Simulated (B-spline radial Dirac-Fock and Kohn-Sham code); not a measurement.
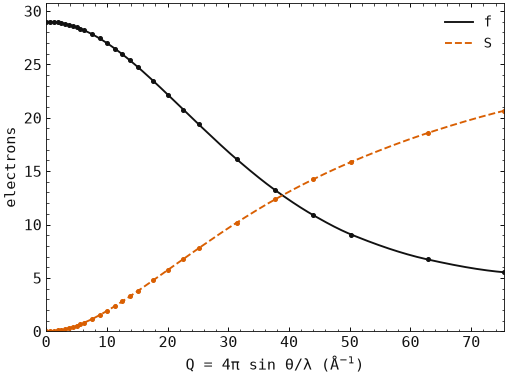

The X-ray form factor f and the incoherent scattering function S against Q. The calculation used the spherical Dirac–Fock density (average of configuration), S by Waller and Hartree (a B-spline radial code).

Question: The nuclear charge is 97. What is the species?

Answer: Bk⁶⁸⁺: f(0) = 29 electrons, so the charge is 97 − 29 = +68.

Question: What is f at Q = 12.6 Å⁻¹?

Answer: 25.9 electrons.
